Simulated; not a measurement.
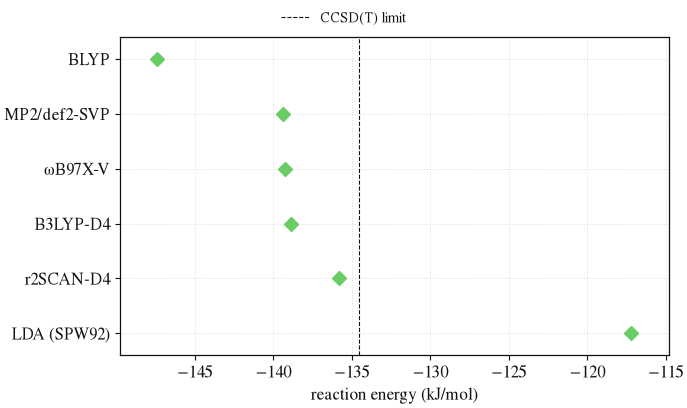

Electronic reaction energy of C₂H₁₀Si₂ (CC[SiH2][SiH3]) + HF (F) → C₂H₇FSi (CC[SiH2]F) + SiH₄ ([SiH4]) (SMILES in brackets) at several levels (functionals in def2-TZVPP unless a basis is named), isolated molecules at PBE0-D4 triple-zeta geometries, minima by their frequencies, no zero-point or thermal terms. The line is frozen-core CCSD(T) at the basis limit (MP2 extrapolated from triple and quadruple zeta, plus CCSD(T) less MP2 in a smaller set). No dispersion term is added to BLYP. The distance of MP2/def2-SVP to the limit includes basis error.

### What range do the values span, the line included?

From −147.4 kJ/mol (BLYP) to −117.2 kJ/mol (LDA (SPW92)).

### Give the values.

| level | kJ/mol | less CCSD(T) limit |
| --- | --- | --- |
| BLYP | −147.4 | −12.8 |
| MP2/def2-SVP | −139.4 | −4.8 |
| ωB97X-V | −139.3 | −4.7 |
| B3LYP-D4 | −138.9 | −4.3 |
| r2SCAN-D4 | −135.8 | −1.3 |
| LDA (SPW92) | −117.2 | 17.4 |
| CCSD(T) limit | −134.5 | 0.0 |

Caveats: one conformer of each flexible molecule.
